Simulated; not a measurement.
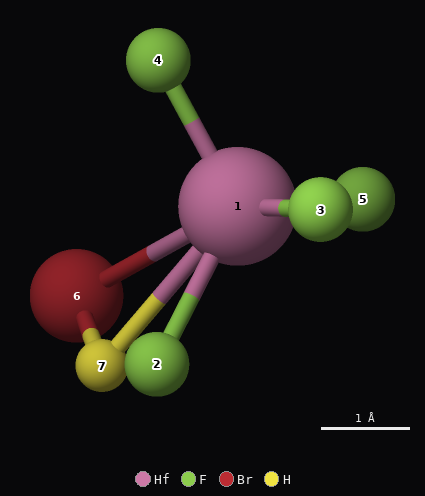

The input geometry (ball-and-stick view, seen at a tilt; atoms are numbered from 1 in the order of the input). Sticks mark near contacts. Bond lengths as drawn: Br–H 1.64 Å, Br–Hf 2.85 Å, F–Hf 1.89 to 2.08 Å and H–Hf 2.44 Å.

Molecular dynamics of HfHBrF₄ (part 1 of 3)

- system: HfHBrF₄
- method: RKS BHLYP-D4/def2-SVP

It belongs to a series of runs on one base structure; here: dynamics from the highest image of the converged band. Figures and captions count atoms from 1; the log counts them from 0 in places.

## What the program printed
```
Engine: dft, x86_64-unknown-linux-gnu
Functional definition: BHLYP
  parameter a = 0.5
  exchange = (1 - a)*b88_x + a*exact_x
  correlation = lyp_c
1277 factors; integrals over basis functions are off by at most 4.0e-4 eV
mean field evaluation 1: about -82214.8333 eV, gradient 6.3e1 eV
mean field evaluation 2: about -82205.5601 eV, gradient 1.0e2 eV
mean field evaluation 4: about -82221.5599 eV, gradient 2.8e0 eV
mean field evaluation 8: about -82221.6657 eV, gradient 1.1e-1 eV
mean field evaluation 16: about -82221.6657 eV, gradient 6.4e-5 eV
mean field -82221.66574955 eV, -3021.5904844493 hartree, gradient 6.4e-5 eV, S^2 0.000000; 0 other end points of the search recorded, 0 dependent functions left out
the calculation of the forces begins
reference -82221.66596567 eV, -3021.5904923913 hartree; 42, 42 occupied and 83, 83 virtual orbitals, 1277 factors
md step     0: t =     0.00 fs  T =   300.0 K  F+E_penalty+E_count = -82221.88381239 eV  E_kin = 0.193890 eV  conserved = -82221.68992240 eV  (30 SCF iters)
these checks for a lower state are left out or cut short: starts, cluster_reference, orbital_swaps, neighbouring_geometries, increment
1277 factors; integrals over basis functions are off by at most 4.0e-4 eV
mean field -82221.66441847 eV, -3021.5904355330 hartree, gradient 3.1e-5 eV, S^2 0.000000; 0 other end points of the search recorded, 0 dependent functions left out
the calculation of the forces begins
reference -82221.66463456 eV, -3021.5904434741 hartree; 42, 42 occupied and 83, 83 virtual orbitals, 1277 factors
md step     1: t =     0.50 fs  T =   298.2 K  F+E_penalty+E_count = -82221.88265144 eV  E_kin = 0.192732 eV  conserved = -82221.68991980 eV  (34 SCF iters, 3 dispersion substeps)
[... from here on the SCF iterations and repeated set-up lines of each step are left out, up to the last step ...]
md step     2: t =     1.00 fs  T =   292.9 K  F+E_penalty+E_count = -82221.87921095 eV  E_kin = 0.189301 eV  conserved = -82221.68990986 eV  (34 SCF iters, 3 dispersion substeps)
md step     3: t =     1.50 fs  T =   284.3 K  F+E_penalty+E_count = -82221.87365260 eV  E_kin = 0.183759 eV  conserved = -82221.68989350 eV  (34 SCF iters, 3 dispersion substeps)
md step     4: t =     2.00 fs  T =   272.9 K  F+E_penalty+E_count = -82221.86624174 eV  E_kin = 0.176370 eV  conserved = -82221.68987172 eV  (34 SCF iters, 3 dispersion substeps)
md step     5: t =     2.50 fs  T =   259.1 K  F+E_penalty+E_count = -82221.85733051 eV  E_kin = 0.167485 eV  conserved = -82221.68984537 eV  (33 SCF iters, 3 dispersion substeps)
md step     6: t =     3.00 fs  T =   243.7 K  F+E_penalty+E_count = -82221.84733912 eV  E_kin = 0.157522 eV  conserved = -82221.68981666 eV  (34 SCF iters, 3 dispersion substeps)
md step     7: t =     3.50 fs  T =   227.4 K  F+E_penalty+E_count = -82221.83673038 eV  E_kin = 0.146944 eV  conserved = -82221.68978681 eV  (33 SCF iters, 3 dispersion substeps)
md step     8: t =     4.00 fs  T =   210.8 K  F+E_penalty+E_count = -82221.82598643 eV  E_kin = 0.136229 eV  conserved = -82221.68975727 eV  (34 SCF iters, 3 dispersion substeps)
md step     9: t =     4.50 fs  T =   194.7 K  F+E_penalty+E_count = -82221.81558387 eV  E_kin = 0.125854 eV  conserved = -82221.68972957 eV  (34 SCF iters, 3 dispersion substeps)
md step    10: t =     5.00 fs  T =   179.9 K  F+E_penalty+E_count = -82221.80596967 eV  E_kin = 0.116265 eV  conserved = -82221.68970487 eV  (35 SCF iters, 3 dispersion substeps)
md step    11: t =     5.50 fs  T =   166.9 K  F+E_penalty+E_count = -82221.79754002 eV  E_kin = 0.107855 eV  conserved = -82221.68968465 eV  (35 SCF iters, 3 dispersion substeps)
md step    12: t =     6.00 fs  T =   156.2 K  F+E_penalty+E_count = -82221.79062045 eV  E_kin = 0.100951 eV  conserved = -82221.68966977 eV  (34 SCF iters, 3 dispersion substeps)
md step    13: t =     6.50 fs  T =   148.2 K  F+E_penalty+E_count = -82221.78545116 eV  E_kin = 0.095790 eV  conserved = -82221.68966108 eV  (35 SCF iters, 3 dispersion substeps)
md step    14: t =     7.00 fs  T =   143.1 K  F+E_penalty+E_count = -82221.78217542 eV  E_kin = 0.092517 eV  conserved = -82221.68965845 eV  (34 SCF iters, 3 dispersion substeps)
md step    15: t =     7.50 fs  T =   141.1 K  F+E_penalty+E_count = -82221.78083549 eV  E_kin = 0.091173 eV  conserved = -82221.68966209 eV  (34 SCF iters, 3 dispersion substeps)
md step    16: t =     8.00 fs  T =   141.9 K  F+E_penalty+E_count = -82221.78137239 eV  E_kin = 0.091701 eV  conserved = -82221.68967161 eV  (34 SCF iters, 3 dispersion substeps)
md step    17: t =     8.50 fs  T =   145.4 K  F+E_penalty+E_count = -82221.78363314 eV  E_kin = 0.093947 eV  conserved = -82221.68968610 eV  (42 SCF iters, 3 dispersion substeps)
md step    18: t =     9.00 fs  T =   151.1 K  F+E_penalty+E_count = -82221.78738468 eV  E_kin = 0.097680 eV  conserved = -82221.68970438 eV  (34 SCF iters, 3 dispersion substeps)
md step    19: t =     9.50 fs  T =   158.8 K  F+E_penalty+E_count = -82221.79233364 eV  E_kin = 0.102609 eV  conserved = -82221.68972487 eV  (34 SCF iters, 3 dispersion substeps)
md step    20: t =    10.00 fs  T =   167.7 K  F+E_penalty+E_count = -82221.79815151 eV  E_kin = 0.108406 eV  conserved = -82221.68974578 eV  (34 SCF iters, 3 dispersion substeps)
md step    21: t =    10.50 fs  T =   177.5 K  F+E_penalty+E_count = -82221.80450330 eV  E_kin = 0.114738 eV  conserved = -82221.68976514 eV  (34 SCF iters, 3 dispersion substeps)
md step    22: t =    11.00 fs  T =   187.7 K  F+E_penalty+E_count = -82221.81107799 eV  E_kin = 0.121297 eV  conserved = -82221.68978122 eV  (34 SCF iters, 3 dispersion substeps)
md step    23: t =    11.50 fs  T =   197.8 K  F+E_penalty+E_count = -82221.81761746 eV  E_kin = 0.127825 eV  conserved = -82221.68979231 eV  (35 SCF iters, 3 dispersion substeps)
md step    24: t =    12.00 fs  T =   207.6 K  F+E_penalty+E_count = -82221.82394245 eV  E_kin = 0.134145 eV  conserved = -82221.68979716 eV  (34 SCF iters, 3 dispersion substeps)
md step    25: t =    12.50 fs  T =   216.9 K  F+E_penalty+E_count = -82221.82997209 eV  E_kin = 0.140177 eV  conserved = -82221.68979504 eV  (34 SCF iters, 3 dispersion substeps)
md step    26: t =    13.00 fs  T =   225.8 K  F+E_penalty+E_count = -82221.83573517 eV  E_kin = 0.145949 eV  conserved = -82221.68978586 eV  (34 SCF iters, 3 dispersion substeps)
md step    27: t =    13.50 fs  T =   234.6 K  F+E_penalty+E_count = -82221.84137107 eV  E_kin = 0.151601 eV  conserved = -82221.68977025 eV  (34 SCF iters, 3 dispersion substeps)
md step    28: t =    14.00 fs  T =   243.5 K  F+E_penalty+E_count = -82221.84711962 eV  E_kin = 0.157370 eV  conserved = -82221.68974967 eV  (34 SCF iters, 3 dispersion substeps)
md step    29: t =    14.50 fs  T =   253.1 K  F+E_penalty+E_count = -82221.85329836 eV  E_kin = 0.163572 eV  conserved = -82221.68972631 eV  (35 SCF iters, 3 dispersion substeps)
md step    30: t =    15.00 fs  T =   263.9 K  F+E_penalty+E_count = -82221.86026812 eV  E_kin = 0.170565 eV  conserved = -82221.68970313 eV  (33 SCF iters, 3 dispersion substeps)
md step    31: t =    15.50 fs  T =   276.5 K  F+E_penalty+E_count = -82221.86838685 eV  E_kin = 0.178703 eV  conserved = -82221.68968383 eV  (33 SCF iters, 3 dispersion substeps)
md step    32: t =    16.00 fs  T =   291.3 K  F+E_penalty+E_count = -82221.87795337 eV  E_kin = 0.188281 eV  conserved = -82221.68967241 eV  (33 SCF iters, 3 dispersion substeps)
md step    33: t =    16.50 fs  T =   308.6 K  F+E_penalty+E_count = -82221.88914512 eV  E_kin = 0.199472 eV  conserved = -82221.68967316 eV  (33 SCF iters, 3 dispersion substeps)
md step    34: t =    17.00 fs  T =   328.4 K  F+E_penalty+E_count = -82221.90195449 eV  E_kin = 0.212265 eV  conserved = -82221.68968980 eV  (33 SCF iters, 3 dispersion substeps)
md step    35: t =    17.50 fs  T =   350.3 K  F+E_penalty+E_count = -82221.91613447 eV  E_kin = 0.226410 eV  conserved = -82221.68972463 eV  (34 SCF iters, 3 dispersion substeps)
md step    36: t =    18.00 fs  T =   373.5 K  F+E_penalty+E_count = -82221.93116715 eV  E_kin = 0.241390 eV  conserved = -82221.68977741 eV  (33 SCF iters, 3 dispersion substeps)
md step    37: t =    18.50 fs  T =   396.8 K  F+E_penalty+E_count = -82221.94627322 eV  E_kin = 0.256430 eV  conserved = -82221.68984358 eV  (33 SCF iters, 3 dispersion substeps)
md step    38: t =    19.00 fs  T =   418.6 K  F+E_penalty+E_count = -82221.96048374 eV  E_kin = 0.270570 eV  conserved = -82221.68991390 eV  (34 SCF iters, 3 dispersion substeps)
md step    39: t =    19.50 fs  T =   437.6 K  F+E_penalty+E_count = -82221.97278627 eV  E_kin = 0.282812 eV  conserved = -82221.68997389 eV  (33 SCF iters, 3 dispersion substeps)
md step    40: t =    20.00 fs  T =   452.3 K  F+E_penalty+E_count = -82221.98234459 eV  E_kin = 0.292338 eV  conserved = -82221.69000641 eV  (33 SCF iters, 3 dispersion substeps)
md step    41: t =    20.50 fs  T =   462.3 K  F+E_penalty+E_count = -82221.98875477 eV  E_kin = 0.298758 eV  conserved = -82221.68999647 eV  (33 SCF iters, 3 dispersion substeps)
md step    42: t =    21.00 fs  T =   467.8 K  F+E_penalty+E_count = -82221.99226179 eV  E_kin = 0.302324 eV  conserved = -82221.68993807 eV  (41 SCF iters, 3 dispersion substeps)
md step    43: t =    21.50 fs  T =   470.4 K  F+E_penalty+E_count = -82221.99383302 eV  E_kin = 0.303992 eV  conserved = -82221.68984127 eV  (33 SCF iters, 3 dispersion substeps)
md step    44: t =    22.00 fs  T =   472.3 K  F+E_penalty+E_count = -82221.99499371 eV  E_kin = 0.305261 eV  conserved = -82221.68973319 eV  (32 SCF iters, 3 dispersion substeps)
md step    45: t =    22.50 fs  T =   476.2 K  F+E_penalty+E_count = -82221.99740955 eV  E_kin = 0.307758 eV  conserved = -82221.68965149 eV  (33 SCF iters, 3 dispersion substeps)
md step    46: t =    23.00 fs  T =   483.8 K  F+E_penalty+E_count = -82222.00232258 eV  E_kin = 0.312693 eV  conserved = -82221.68962945 eV  (33 SCF iters, 3 dispersion substeps)
md step    47: t =    23.50 fs  T =   495.7 K  F+E_penalty+E_count = -82222.01006009 eV  E_kin = 0.320380 eV  conserved = -82221.68968037 eV  (33 SCF iters, 3 dispersion substeps)
md step    48: t =    24.00 fs  T =   510.7 K  F+E_penalty+E_count = -82222.01984479 eV  E_kin = 0.330055 eV  conserved = -82221.68979024 eV  (33 SCF iters, 3 dispersion substeps)
md step    49: t =    24.50 fs  T =   526.2 K  F+E_penalty+E_count = -82222.03001066 eV  E_kin = 0.340087 eV  conserved = -82221.68992382 eV  (32 SCF iters, 3 dispersion substeps)
md step    50: t =    25.00 fs  T =   539.2 K  F+E_penalty+E_count = -82222.03853562 eV  E_kin = 0.348495 eV  conserved = -82221.69004036 eV  (33 SCF iters, 3 dispersion substeps)
md step    51: t =    25.50 fs  T =   547.0 K  F+E_penalty+E_count = -82222.04366203 eV  E_kin = 0.353553 eV  conserved = -82221.69010894 eV  (33 SCF iters, 3 dispersion substeps)
md step    52: t =    26.00 fs  T =   548.1 K  F+E_penalty+E_count = -82222.04437226 eV  E_kin = 0.354255 eV  conserved = -82221.69011714 eV  (32 SCF iters, 3 dispersion substeps)
md step    53: t =    26.50 fs  T =   542.3 K  F+E_penalty+E_count = -82222.04058816 eV  E_kin = 0.350518 eV  conserved = -82221.69006976 eV  (33 SCF iters, 3 dispersion substeps)
md step    54: t =    27.00 fs  T =   530.9 K  F+E_penalty+E_count = -82222.03309866 eV  E_kin = 0.343114 eV  conserved = -82221.68998451 eV  (33 SCF iters, 3 dispersion substeps)
md step    55: t =    27.50 fs  T =   515.9 K  F+E_penalty+E_count = -82222.02329615 eV  E_kin = 0.333413 eV  conserved = -82221.68988290 eV  (32 SCF iters, 3 dispersion substeps)
md step    56: t =    28.00 fs  T =   499.8 K  F+E_penalty+E_count = -82222.01283725 eV  E_kin = 0.323052 eV  conserved = -82221.68978561 eV  (33 SCF iters, 3 dispersion substeps)
md step    57: t =    28.50 fs  T =   485.2 K  F+E_penalty+E_count = -82222.00331214 eV  E_kin = 0.313603 eV  conserved = -82221.68970910 eV  (33 SCF iters, 3 dispersion substeps)
md step    58: t =    29.00 fs  T =   473.9 K  F+E_penalty+E_count = -82221.99597596 eV  E_kin = 0.306311 eV  conserved = -82221.68966467 eV  (33 SCF iters, 3 dispersion substeps)
md step    59: t =    29.50 fs  T =   467.1 K  F+E_penalty+E_count = -82221.99156224 eV  E_kin = 0.301904 eV  conserved = -82221.68965842 eV  (33 SCF iters, 3 dispersion substeps)
md step    60: t =    30.00 fs  T =   464.9 K  F+E_penalty+E_count = -82221.99018194 eV  E_kin = 0.300491 eV  conserved = -82221.68969140 eV  (33 SCF iters, 3 dispersion substeps)
md step    61: t =    30.50 fs  T =   466.6 K  F+E_penalty+E_count = -82221.99130712 eV  E_kin = 0.301548 eV  conserved = -82221.68975925 eV  (32 SCF iters, 3 dispersion substeps)
md step    62: t =    31.00 fs  T =   470.4 K  F+E_penalty+E_count = -82221.99384262 eV  E_kin = 0.303990 eV  conserved = -82221.68985215 eV  (33 SCF iters, 3 dispersion substeps)
md step    63: t =    31.50 fs  T =   474.0 K  F+E_penalty+E_count = -82221.99629105 eV  E_kin = 0.306337 eV  conserved = -82221.68995403 eV  (33 SCF iters, 3 dispersion substeps)
md step    64: t =    32.00 fs  T =   475.0 K  F+E_penalty+E_count = -82221.99701617 eV  E_kin = 0.306973 eV  conserved = -82221.69004320 eV  (33 SCF iters, 3 dispersion substeps)
md step    65: t =    32.50 fs  T =   471.1 K  F+E_penalty+E_count = -82221.99459120 eV  E_kin = 0.304496 eV  conserved = -82221.69009512 eV  (33 SCF iters, 3 dispersion substeps)
md step    66: t =    33.00 fs  T =   461.2 K  F+E_penalty+E_count = -82221.98818389 eV  E_kin = 0.298096 eV  conserved = -82221.69008837 eV  (33 SCF iters, 3 dispersion substeps)
md step    67: t =    33.50 fs  T =   445.4 K  F+E_penalty+E_count = -82221.97788260 eV  E_kin = 0.287869 eV  conserved = -82221.69001362 eV  (42 SCF iters, 3 dispersion substeps)
md step    68: t =    34.00 fs  T =   425.4 K  F+E_penalty+E_count = -82221.96482837 eV  E_kin = 0.274946 eV  conserved = -82221.68988214 eV  (33 SCF iters, 3 dispersion substeps)
md step    69: t =    34.50 fs  T =   404.3 K  F+E_penalty+E_count = -82221.95102986 eV  E_kin = 0.261302 eV  conserved = -82221.68972820 eV  (33 SCF iters, 3 dispersion substeps)
md step    70: t =    35.00 fs  T =   385.6 K  F+E_penalty+E_count = -82221.93883273 eV  E_kin = 0.249232 eV  conserved = -82221.68960049 eV  (33 SCF iters, 3 dispersion substeps)
md step    71: t =    35.50 fs  T =   372.3 K  F+E_penalty+E_count = -82221.93017974 eV  E_kin = 0.240637 eV  conserved = -82221.68954305 eV  (33 SCF iters, 3 dispersion substeps)
md step    72: t =    36.00 fs  T =   365.7 K  F+E_penalty+E_count = -82221.92594707 eV  E_kin = 0.236372 eV  conserved = -82221.68957505 eV  (32 SCF iters, 3 dispersion substeps)
md step    73: t =    36.50 fs  T =   365.1 K  F+E_penalty+E_count = -82221.92565712 eV  E_kin = 0.235976 eV  conserved = -82221.68968063 eV  (32 SCF iters, 3 dispersion substeps)
md step    74: t =    37.00 fs  T =   368.1 K  F+E_penalty+E_count = -82221.92770908 eV  E_kin = 0.237891 eV  conserved = -82221.68981790 eV  (33 SCF iters, 3 dispersion substeps)
md step    75: t =    37.50 fs  T =   371.5 K  F+E_penalty+E_count = -82221.93000834 eV  E_kin = 0.240070 eV  conserved = -82221.68993823 eV  (33 SCF iters, 3 dispersion substeps)
md step    76: t =    38.00 fs  T =   372.4 K  F+E_penalty+E_count = -82221.93070454 eV  E_kin = 0.240699 eV  conserved = -82221.69000597 eV  (33 SCF iters, 3 dispersion substeps)
md step    77: t =    38.50 fs  T =   369.4 K  F+E_penalty+E_count = -82221.92874397 eV  E_kin = 0.238736 eV  conserved = -82221.69000794 eV  (33 SCF iters, 3 dispersion substeps)
md step    78: t =    39.00 fs  T =   362.3 K  F+E_penalty+E_count = -82221.92408538 eV  E_kin = 0.234133 eV  conserved = -82221.68995241 eV  (33 SCF iters, 3 dispersion substeps)
md step    79: t =    39.50 fs  T =   352.4 K  F+E_penalty+E_count = -82221.91759127 eV  E_kin = 0.227732 eV  conserved = -82221.68985963 eV  (34 SCF iters, 3 dispersion substeps)
md step    80: t =    40.00 fs  T =   341.9 K  F+E_penalty+E_count = -82221.91071638 eV  E_kin = 0.220962 eV  conserved = -82221.68975462 eV  (34 SCF iters, 3 dispersion substeps)
md step    81: t =    40.50 fs  T =   333.4 K  F+E_penalty+E_count = -82221.90512146 eV  E_kin = 0.215462 eV  conserved = -82221.68965932 eV  (40 SCF iters, 3 dispersion substeps)
md step    82: t =    41.00 fs  T =   329.1 K  F+E_penalty+E_count = -82221.90231904 eV  E_kin = 0.212728 eV  conserved = -82221.68959132 eV  (40 SCF iters, 3 dispersion substeps)
md step    83: t =    41.50 fs  T =   330.9 K  F+E_penalty+E_count = -82221.90339624 eV  E_kin = 0.213835 eV  conserved = -82221.68956095 eV  (40 SCF iters, 3 dispersion substeps)
md step    84: t =    42.00 fs  T =   339.3 K  F+E_penalty+E_count = -82221.90883890 eV  E_kin = 0.219266 eV  conserved = -82221.68957311 eV  (40 SCF iters, 3 dispersion substeps)
md step    85: t =    42.50 fs  T =   354.1 K  F+E_penalty+E_count = -82221.91845062 eV  E_kin = 0.228823 eV  conserved = -82221.68962726 eV  (40 SCF iters, 3 dispersion substeps)
md step    86: t =    43.00 fs  T =   373.9 K  F+E_penalty+E_count = -82221.93136586 eV  E_kin = 0.241649 eV  conserved = -82221.68971676 eV  (40 SCF iters, 3 dispersion substeps)
md step    87: t =    43.50 fs  T =   396.6 K  F+E_penalty+E_count = -82221.94616101 eV  E_kin = 0.256332 eV  conserved = -82221.68982921 eV  (39 SCF iters, 3 dispersion substeps)
md step    88: t =    44.00 fs  T =   419.5 K  F+E_penalty+E_count = -82221.96106627 eV  E_kin = 0.271121 eV  conserved = -82221.68994480 eV  (39 SCF iters, 3 dispersion substeps)
md step    89: t =    44.50 fs  T =   439.8 K  F+E_penalty+E_count = -82221.97428396 eV  E_kin = 0.284245 eV  conserved = -82221.69003906 eV  (39 SCF iters, 3 dispersion substeps)
md step    90: t =    45.00 fs  T =   455.4 K  F+E_penalty+E_count = -82221.98438300 eV  E_kin = 0.294297 eV  conserved = -82221.69008562 eV  (38 SCF iters, 3 dispersion substeps)
md step    91: t =    45.50 fs  T =   465.2 K  F+E_penalty+E_count = -82221.99070559 eV  E_kin = 0.300641 eV  conserved = -82221.69006467 eV  (30 SCF iters, 3 dispersion substeps)
md step    92: t =    46.00 fs  T =   469.9 K  F+E_penalty+E_count = -82221.99366055 eV  E_kin = 0.303688 eV  conserved = -82221.68997287 eV  (39 SCF iters, 3 dispersion substeps)
md step    93: t =    46.50 fs  T =   471.8 K  F+E_penalty+E_count = -82221.99475225 eV  E_kin = 0.304921 eV  conserved = -82221.68983124 eV  (38 SCF iters, 3 dispersion substeps)
md step    94: t =    47.00 fs  T =   474.3 K  F+E_penalty+E_count = -82221.99623425 eV  E_kin = 0.306550 eV  conserved = -82221.68968418 eV  (39 SCF iters, 3 dispersion substeps)
md step    95: t =    47.50 fs  T =   480.9 K  F+E_penalty+E_count = -82222.00041468 eV  E_kin = 0.310829 eV  conserved = -82221.68958534 eV  (39 SCF iters, 3 dispersion substeps)
md step    96: t =    48.00 fs  T =   494.0 K  F+E_penalty+E_count = -82222.00883306 eV  E_kin = 0.319259 eV  conserved = -82221.68957434 eV  (39 SCF iters, 3 dispersion substeps)
md step    97: t =    48.50 fs  T =   513.7 K  F+E_penalty+E_count = -82222.02165720 eV  E_kin = 0.332000 eV  conserved = -82221.68965760 eV  (39 SCF iters, 3 dispersion substeps)
md step    98: t =    49.00 fs  T =   538.1 K  F+E_penalty+E_count = -82222.03758808 eV  E_kin = 0.347784 eV  conserved = -82221.68980442 eV  (39 SCF iters, 3 dispersion substeps)
md step    99: t =    49.50 fs  T =   563.8 K  F+E_penalty+E_count = -82222.05432322 eV  E_kin = 0.364360 eV  conserved = -82221.68996278 eV  (39 SCF iters, 3 dispersion substeps)
md step   100: t =    50.00 fs  T =   586.8 K  F+E_penalty+E_count = -82222.06935008 eV  E_kin = 0.379267 eV  conserved = -82221.69008304 eV  (38 SCF iters, 3 dispersion substeps)
md step   101: t =    50.50 fs  T =   604.3 K  F+E_penalty+E_count = -82222.08071752 eV  E_kin = 0.390582 eV  conserved = -82221.69013571 eV  (38 SCF iters, 3 dispersion substeps)
md step   102: t =    51.00 fs  T =   614.9 K  F+E_penalty+E_count = -82222.08750972 eV  E_kin = 0.397393 eV  conserved = -82221.69011671 eV  (38 SCF iters, 3 dispersion substeps)
md step   103: t =    51.50 fs  T =   618.7 K  F+E_penalty+E_count = -82222.08993396 eV  E_kin = 0.399892 eV  conserved = -82221.69004177 eV  (37 SCF iters, 3 dispersion substeps)
md step   104: t =    52.00 fs  T =   617.6 K  F+E_penalty+E_count = -82222.08909750 eV  E_kin = 0.399162 eV  conserved = -82221.68993555 eV  (39 SCF iters, 3 dispersion substeps)
md step   105: t =    52.50 fs  T =   614.0 K  F+E_penalty+E_count = -82222.08662503 eV  E_kin = 0.396801 eV  conserved = -82221.68982450 eV  (38 SCF iters, 3 dispersion substeps)
md step   106: t =    53.00 fs  T =   610.4 K  F+E_penalty+E_count = -82222.08424790 eV  E_kin = 0.394518 eV  conserved = -82221.68972983 eV  (39 SCF iters, 3 dispersion substeps)
md step   107: t =    53.50 fs  T =   609.3 K  F+E_penalty+E_count = -82222.08345802 eV  E_kin = 0.393791 eV  conserved = -82221.68966655 eV  (43 SCF iters, 3 dispersion substeps)
```

Time and hardware: the BHLYP-D4/def2-SVP dynamics run behind this (7 atoms in its input) took 12 min on 4 threads of AMD EPYC 7R43 (Zen 3), with a peak memory of 0.38 GiB. The command was `dft run input.yaml --threads 4 --pin off --max-ram 5120MiB --backend cpu --events-out ev --progress --plain --runs-dir out`. The host was shared, so the time is rough. The program was a development build.
